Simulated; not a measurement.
The calculation's input:

```
crystal:
  periodic: [false, false, false]
  atoms:
    - {symbol: C, position_ang: [-0.691019, 0.464456, -0.499612]}
    - {symbol: C, position_ang: [-0.588682, -0.335994, 0.807952]}
    - {symbol: N, position_ang: [0.659008, -0.930963, 0.303113]}
    - {symbol: C, position_ang: [0.809266, 0.173058, -0.658208]}
    - {symbol: H, position_ang: [-1.290967, -0.050079, -1.250297]}
    - {symbol: H, position_ang: [-1.001516, 1.506057, -0.434019]}
    - {symbol: H, position_ang: [-0.451455, 0.323060, 1.676329]}
    - {symbol: H, position_ang: [-1.381415, -1.054202, 1.033165]}
    - {symbol: H, position_ang: [1.405162, -1.034458, 0.978620]}
    - {symbol: H, position_ang: [1.424447, 1.006155, -0.291105]}
    - {symbol: H, position_ang: [1.172570, -0.124189, -1.645439]}
basis:
  gaussian: {orbitals: def2-TZVPP}
hamiltonian: {xc: pbe0, dispersion: d4}
output: {orbitals: {seedname: orbitals}}
```

Command:

```sh
dft run in.yaml --threads 4 --pin off --events-out ev --progress --plain --max-ram 10444MiB
```

Geometry: PBE0-D4/def2-TZVP.

The calculation used an electronic-structure code, RKS PBE0-D4/def2-TZVPP.

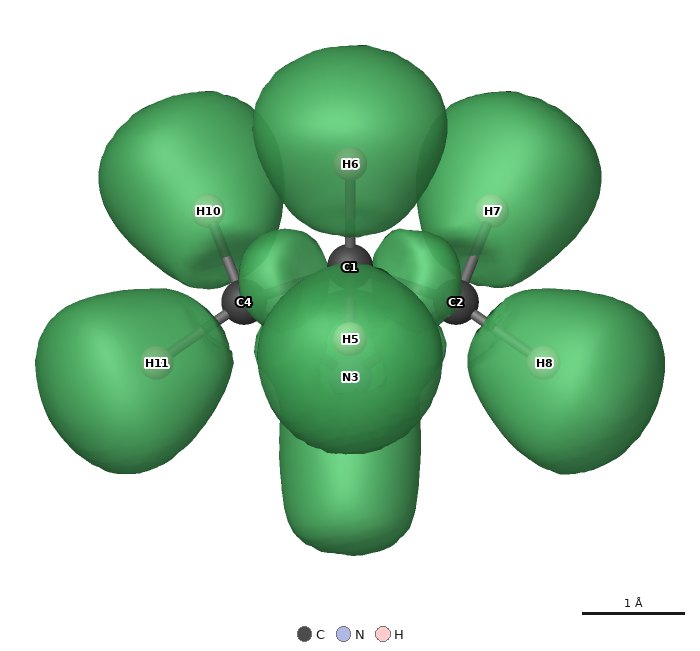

C$_{3}$H$_{7}$N (SMILES C1CNC1). Isosurface of the electron localisation function at 0.75 (green), seen from one side. Only the valence region is drawn (cores and ρ < 0.01 e/Å³ removed).

Q: Describe the localisation domains.

A: At this value the surface marks out two regions between bonded C–C atoms (shared pairs), six regions around hydrogen nuclei and one joined region spread over several atoms (H, N), in which their bonds and any lone pairs are merged.

Values along some short contacts:
C–N (1.47 Å): the ELF peaks at about 0.90 between the atoms; a shared electron pair. C–C (1.54 Å): the ELF peaks at about 0.95 between the atoms; a covalent bond.

Timing: a run of the PBE0-D4/def2-TZVPP single point behind this (11 atoms in its input) needed 1.7 s on 4 threads of Arm Neoverse V1. The host was shared with other jobs. The program was a development build.
